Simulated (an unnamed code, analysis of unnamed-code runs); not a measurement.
# V_Rb under the (001) surface of Rb2HgF4: energy against depth, part 2 of 3

Question: does neutral V_Rb prefer the (001) surface of Rb2HgF4 or the inside, and by how much? The same defect is put at one site in each of several layers from the top towards the middle of one slab. Model: a cell of 56 host atoms with 1 Rb taken out.

unnamed code; plane-wave PAW DFT, PBEsol; a slab with vacuum, neutral defects.

So far. Step 2 (The clean slab): On a dense mesh the slab's energy differs by under 1 meV an atom, so the sampling is kept; the layers are compared at one sampling, where most of this error should cancel, which was not tested. Step 3 (Does the supercell reconstruct?): Atoms end at most 0.73 Å from the small cell's positions: the larger cell lets the slab distort, and the defects are built on the new structure.

### Step 4. The defect, layer by layer

Level of this step: plane-wave PAW DFT, PBEsol, periodic cell with vacuum; relaxation of a neutral defect in a slab (unnamed code).

Each layer's defect is relaxed from random displacements. Layer 1 is shown in full.

File layer1_M1.relax/input.yaml:

```yaml
crystal:
  lattice:
    - [9.166398, 0.0, 0.0]
    - [0.0, 9.166398, 0.0]
    - [0.0, 0.0, 24.0]
  atoms:
    - { symbol: Rb, position: [0.46966163, 0.49203861, 0.27888222] }
    - { symbol: Rb, position: [0.23469253, 0.21788457, 0.72255236] }
    - { symbol: Rb, position: [0.26563729, 0.27593672, 0.55936816] }
    - { symbol: Rb, position: [0.52541971, 0.51127259, 0.44105706] }
    - { symbol: Hg, position: [0.49779235, 0.50102194, 0.64152414] }
    - { symbol: Hg, position: [0.25134597, 0.25022471, 0.35870221] }
    - { symbol: F, position: [0.5466008, 0.48365082, 0.73092591] }
    - { symbol: F, position: [0.23518242, 0.30120636, 0.26958416] }
    - { symbol: F, position: [0.2493255, 0.46352973, 0.65752367] }
    - { symbol: F, position: [0.53265702, 0.2507114, 0.62629554] }
    - { symbol: F, position: [0.27398805, 0.20561379, 0.44907289] }
    - { symbol: F, position: [0.45310761, 0.52261263, 0.55114256] }
    - { symbol: F, position: [0.50194818, 0.21540606, 0.34372679] }
    - { symbol: F, position: [0.28236966, 0.50086754, 0.37443062] }
    - { symbol: Rb, position: [0.48328397, 0.97047928, 0.27821779] }
    - { symbol: Rb, position: [0.21905388, 0.73198741, 0.72248141] }
    - { symbol: Rb, position: [0.27514496, 0.76801146, 0.55918291] }
    - { symbol: Rb, position: [0.51699996, 1.02461498, 0.44092883] }
    - { symbol: Hg, position: [0.49968563, 1.0003716, 0.64192704] }
    - { symbol: Hg, position: [0.24645379, 0.75112324, 0.35912764] }
    - { symbol: F, position: [0.48144337, 1.05114524, 0.73103163] }
    - { symbol: F, position: [0.2938265, 0.73303931, 0.26963795] }
    - { symbol: F, position: [0.24926688, 1.03412501, 0.6262877] }
    - { symbol: F, position: [0.4640764, 0.75143275, 0.65703115] }
    - { symbol: F, position: [0.20127752, 0.77307798, 0.44931002] }
    - { symbol: F, position: [0.52160031, 0.95689746, 0.55139652] }
    - { symbol: F, position: [0.49717486, 0.78221912, 0.37369998] }
    - { symbol: F, position: [0.21319418, 1.00165618, 0.34302333] }
    - { symbol: Rb, position: [0.98816943, 0.46763076, 0.27817902] }
    - { symbol: Rb, position: [0.71820991, 0.23982892, 0.72212067] }
    - { symbol: Rb, position: [0.7754097, 0.26227023, 0.55972218] }
    - { symbol: Rb, position: [1.01334129, 0.5265369, 0.4412744] }
    - { symbol: Hg, position: [0.99900253, 0.49743396, 0.64150247] }
    - { symbol: Hg, position: [0.75127395, 0.24828709, 0.35852335] }
    - { symbol: F, position: [0.97855761, 0.54605643, 0.73081328] }
    - { symbol: F, position: [0.80310724, 0.22776978, 0.26958917] }
    - { symbol: F, position: [0.74840491, 0.53230399, 0.62652449] }
    - { symbol: F, position: [0.96473885, 0.2485089, 0.65759934] }
    - { symbol: F, position: [0.70788872, 0.26863028, 0.44917859] }
    - { symbol: F, position: [1.01946326, 0.45223593, 0.55119339] }
    - { symbol: F, position: [1.00100507, 0.28476693, 0.37448083] }
    - { symbol: F, position: [0.71615487, 0.49853478, 0.34341486] }
    - { symbol: Rb, position: [0.96817695, 0.98016453, 0.2776585] }
    - { symbol: Rb, position: [0.76427401, 0.7750701, 0.55955439] }
    - { symbol: Rb, position: [1.02571689, 1.01938989, 0.44120767] }
    - { symbol: Hg, position: [0.99943227, 0.99818036, 0.64193447] }
    - { symbol: Hg, position: [0.74786688, 0.7478378, 0.35899079] }
    - { symbol: F, position: [1.04985793, 0.97703969, 0.73097675] }
    - { symbol: F, position: [0.72540748, 0.79634787, 0.26970226] }
    - { symbol: F, position: [0.75008286, 0.96572423, 0.65708849] }
    - { symbol: F, position: [1.03332802, 0.74754417, 0.62642908] }
    - { symbol: F, position: [0.76720105, 0.70343811, 0.44946374] }
    - { symbol: F, position: [0.95557319, 1.0188517, 0.55145186] }
    - { symbol: F, position: [0.99794324, 0.71368054, 0.34289083] }
    - { symbol: F, position: [0.78439515, 0.99755397, 0.37401247] }
basis:
  ecutwfc: 420
  xc_grid: 2
hamiltonian:
  xc: pbesol
kpoints:
  mp_grid: { grid: [2, 2, 1] }
magnetization:
  spin_polarized: true
  initial_magnetization: 1
  spin_locking: { lock_magnetization: hard }
scf:
  occupations: { method: fermi_dirac, width: 0.01 }
  max_iter: 80
output:
  forces: true
relax:
  f_tol: 0.03
  max_steps: 90
  random_displacement: { amplitude: 0.05, seed: 2050 }
```

Launch:

```sh
> dft run input.yaml --threads 8 --pin off --max-ram 18841MiB --backend cpu --events-out ev --progress --plain --runs-dir out
```

Numbers of over 12 decimals in the logs are rounded to 6 here.

Output:

```text
[...]
Crystal: 55 atoms, lattice volume = 2016.548 Å³
Basis set: ecut = 420 eV, 39525 PW (Γ), exchange–correlation on 128×128×324 points (8 copies of the dense FFT grid, shifted against one another)
Bands: 315, of which v1, the nominal top of the filled ones, is band 260 counted from 1 (259 counted from 0)
Symmetry: 1 space group operations
k-points: 4
[...]
Starting moments: Σ|m| = 1 μB on 55 of 55 sites
[...]
SCF iter   1: F=—  HF=-183270.824454 eV  |F-HF|=—  |Δ(HF+E_count)|=         —  Δρ=3.43e-2 (↑3.31e-2 ↓3.43e-2)  dr2=1.05e2  dr2_m=1.04e-1  M=1.000 μB ∫|m|=1.061 μB  β_m=0.30  ethr=3.10e-3  ⟨swp⟩=6.5  Hψ=9728  notcnv=0  defer=208
[...]
spin=Collinear: LDOS preconditioning applied to the charge; magnetization (m = ρ↑ − ρ↓) channel mixes plain (no charge-response kernel on spin).
SCF iter   2: F=—  HF=-183248.204638 eV  |F-HF|=—  |Δ(HF+E_count)|=    2.26e1  Δρ=1.76e-2 (↑1.63e-2 ↓1.76e-2)  dr2=3.25e1  dr2_m=1.08e-1  M=1.000 μB ∫|m|=1.082 μB  β_m=0.37  ethr=3.10e-3  ⟨swp⟩=3.0  Hψ=4647  notcnv=0  defer=380
[...]
SCF iter  24: F=-183238.574584 eV  HF=-183238.574584 eV  |F-HF|=4.75e-8  |Δ(HF+E_count)|=   4.27e-8  Δρ=1.69e-6 (↑7.27e-7 ↓1.69e-6)  dr2=8.84e-8  dr2_m=1.54e-8  M=1.000 μB ∫|m|=1.142 μB  ethr=3.00e-10  ⟨swp⟩=2.0  Hψ=4067  notcnv=0
SCF 1 converged in 24 iterations: F = -183238.574584 eV  dr2 = 8.84e-8
[...]
relax step   1: F+E_penalty+E_count = -183238.57458423 eV  Δ(F+E_penalty+E_count) = +0.000e0 eV  max|allowed force component| = 9.897e-1 eV/Å  Δτ_max = 0.0000 Å  (24 SCF iters, dr2 threshold 2.25e-5 eV, accepted)
[...]
relax step   2: F+E_penalty+E_count = -183239.21390668 eV  Δ(F+E_penalty+E_count) = -6.393e-1 eV  max|allowed force component| = 2.650e-1 eV/Å  Δτ_max = 0.1986 Å  (30 SCF iters, dr2 threshold 6.12e-5 eV, accepted)
[...]
relax step   4: F+E_penalty+E_count = -183239.47898596 eV  Δ(F+E_penalty+E_count) = -9.206e-2 eV  max|allowed force component| = 6.660e-2 eV/Å  Δτ_max = 0.2000 Å  (21 SCF iters, dr2 threshold 2.31e-6 eV, accepted)
[...]
relax step   6: F+E_penalty+E_count = -183239.53177112 eV  Δ(F+E_penalty+E_count) = -1.519e-2 eV  max|allowed force component| = 6.737e-2 eV/Å  Δτ_max = 0.1263 Å  (18 SCF iters, dr2 threshold 1.24e-6 eV, accepted)
[...]
relax step   8: F+E_penalty+E_count = -183239.55048910 eV  Δ(F+E_penalty+E_count) = -8.694e-3 eV  max|allowed force component| = 4.448e-2 eV/Å  Δτ_max = 0.0851 Å  (41 SCF iters, dr2 threshold 1.66e-6 eV, accepted)
[...]
relax step  10: F+E_penalty+E_count = -183239.55273630 eV  Δ(F+E_penalty+E_count) = -1.257e-7 eV  max|allowed force component| = 2.745e-2 eV/Å  Δτ_max = 0.0000 Å  (8 SCF iters, accepted)
SCF converged after 8 iterations
Stability checked in part: among states of this total moment the steps that led to this state did not find it unstable. No probe was made; neither looks for a lower state of another moment (fixed_total_moment; see scf.lower_state_search)
Magnetization: 1.0000 μB (260.0000 up, 259.0000 down)
Absolute magnetization: 1.1272 μB (∫|ρ↑−ρ↓|, with the PAW one-centre terms)
[...]
Per-site moments (μB) at R_I (Å): [(-2.505763152556137e-6, 1.130462), (-0.000179658, 1.144431), (-0.00021784, 1.118029), [... 52 left out ...]
Free energy (F): -183239.552736 eV
[...]
Internal energy: -183239.543251 eV  (E = F + TS)
E sigma→0 (E₀):  -183239.547994 eV
Entropy (-TS):   -0.009485 eV (-0.172 meV/atom)
Fermi energy:    -0.353090 (↑ 0.751924, ↓ -0.353090) eV
[...]
--- Forces (eV/Å), atoms counted from 1 ---
  atom   1  Rb    -0.00212989    -0.00289066    -0.00490092
  atom   2  Rb     0.01166000     0.00701935     0.00665115
  [... 2 atoms left out ...]
  atom   5  Hg     0.00644592     0.00215859    -0.00277793
  [... 1 atom left out ...]
  atom   7  F     -0.00558528    -0.00947890     0.00961329
  [... 13 atoms left out ...]
  atom  21  F      0.00105930    -0.00985677    -0.01235525
  [... 2 atoms left out ...]
  atom  24  F      0.00354707    -0.00169097    -0.00237346
  [... 8 atoms left out ...]
  atom  33  Hg     0.00357719     0.01306111     0.01724131
  [... 1 atom left out ...]
  atom  35  F     -0.00377775    -0.00654625    -0.00577459
  [... 1 atom left out ...]
  atom  37  F      0.00416303    -0.00057645     0.00447975
  [... 10 atoms left out ...]
  atom  48  F     -0.00161310    -0.00280262     0.00435914
  [... 1 atom left out ...]
  atom  50  F     -0.00094122    -0.00643048    -0.00477695
  atom  51  F      0.00809057     0.01065238    -0.00981177
  [... 4 atoms left out ...]
  max |Σ_I F_I| component: 4.31e-5 eV/Å
--- Relaxed structure (10 steps of the walk, 10 accepted, 0 SCFs on fresh bases) ---
  F+E_penalty+E_count = -183239.55273630 eV   max|allowed force component| = 2.745e-2 eV/Å
  atoms:
    - { symbol: Rb, position: [0.470107, 0.481306, 0.280491] }
    - { symbol: Rb, position: [0.245252, 0.253501, 0.719755] }
    [... 2 atoms left out ...]
    - { symbol: Hg, position: [0.502275, 0.508239, 0.640775] }
    [... 1 atom left out ...]
    - { symbol: F, position: [0.483886, 0.448760, 0.725442] }
    [... 13 atoms left out ...]
    - { symbol: F, position: [0.485514, 1.069910, 0.724828] }
    [... 2 atoms left out ...]
    - { symbol: F, position: [0.466480, 0.757402, 0.653455] }
    [... 8 atoms left out ...]
    - { symbol: Hg, position: [1.001201, 0.502817, 0.643140] }
    [... 1 atom left out ...]
    - { symbol: F, position: [1.052499, 0.497366, 0.730890] }
    [... 1 atom left out ...]
    - { symbol: F, position: [0.753259, 0.488551, 0.641272] }
    [... 10 atoms left out ...]
    - { symbol: F, position: [1.062857, 0.997557, 0.728164] }
    [... 1 atom left out ...]
    - { symbol: F, position: [0.753829, 1.024279, 0.645465] }
    - { symbol: F, position: [1.023486, 0.749913, 0.631915] }
    [... 4 atoms left out ...]
```

Wall time 9.1 min (8 threads of Intel Xeon 6975P-C (Granite Rapids), shared host); peak memory 16 GiB; 68 min of CPU time.

Relaxation path:

| step | energy less that of the first step (eV) | largest force component (eV/Å) |
| --- | --- | --- |
| 1 | 0.0000 | 0.9897 |
| 2 | -0.6393 | 0.2650 |
| 3 | -0.8123 | 0.1795 |
| 4 | -0.9044 | 0.0666 |
| 5 | -0.9420 | 0.0949 |
| 6 | -0.9572 | 0.0674 |
| 7 | -0.9672 | 0.0575 |
| 8 | -0.9759 | 0.0445 |
| 9 | -0.9782 | 0.0274 |
| 10 | -0.9782 | 0.0274 |

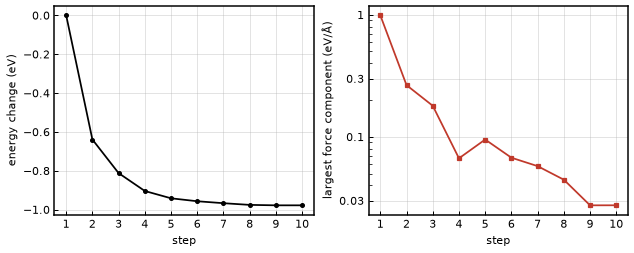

Energy and largest force along the relaxation.

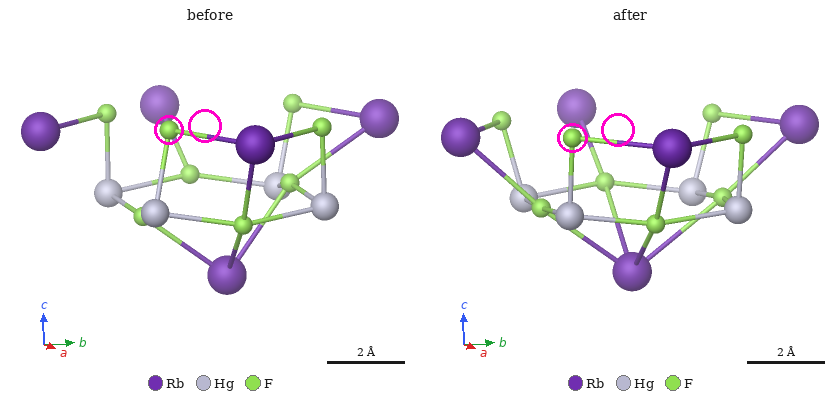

Before and after: the atoms that start within 5 Å of the centre. F35, which moves most, is ringed if it is among them. A ring with no atom in it marks the empty centre.

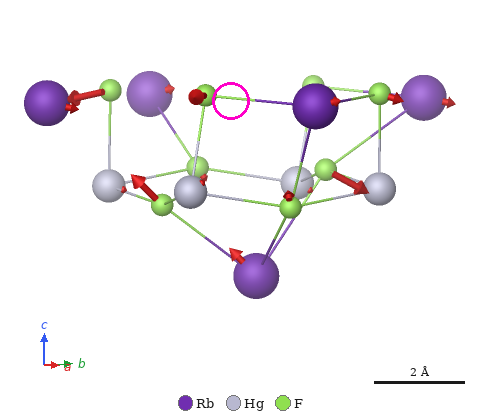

Displacements in the relaxation from the typed sites near the centre, exaggerated, the mean shift taken out; the longest in the cell stands for 0.81 Å. A ring marks the centre wherever it is empty.

The atoms that moved most (Å, from the sites as typed, ahead of the random displacement, the mean shift of all atoms taken out):

| atom | dx | dy | dz | length |
| --- | --- | --- | --- | --- |
| F35 | 0.676 | -0.450 | 0.001 | 0.811 |
| F9 | 0.016 | 0.343 | -0.618 | 0.707 |
| F7 | -0.577 | -0.323 | -0.132 | 0.675 |
| F12 | 0.576 | 0.334 | 0.063 | 0.669 |
| F50 | 0.032 | 0.533 | -0.279 | 0.603 |
| F37 | 0.042 | -0.404 | 0.354 | 0.539 |
| F38 | 0.295 | 0.026 | -0.267 | 0.398 |
| Rb3 | -0.340 | -0.150 | 0.020 | 0.372 |

The atoms nearest to the centre after the run:

| atom | distance (Å) |
| --- | --- |
| F37 | 2.878 |
| F24 | 2.992 |
| F50 | 3.346 |
| F7 | 3.397 |
| F51 | 3.419 |
| Hg5 | 3.489 |
| F35 | 3.550 |
| Hg33 | 3.667 |
| Rb44 | 3.714 |

All relaxations:

| layer | depth (Å) | moment (μB) | outcome | structures computed | largest displacement from the input (Å) | time |
| --- | --- | --- | --- | --- | --- | --- |
| 1 | 0.21 | 1 | converged | 10 | 0.81 | 9.1 min |
| 2 | 4.12 | 1 | converged | 6 | 0.56 | 8.6 min |

The relaxation ends 18 meV an atom lower than the displaced start, with a largest force component of 0.027 eV/Å.

(Continued in part 3 of 3.)

[Logs are printed without paths, hosts, clocks, repeated set-up lines and the standing remarks that a program may print on its own settings, such as how far it seeks lower states.]

[Hosts, paths, dates, database ids (printed as entryN), source tags and the programs' standing remarks are cut or masked in the printed files.]

[Maps of the electrostatic potential energy from the unnamed code leave out the sawtooth potential of an applied field or a dipole correction, so their vacuum need not be flat.]
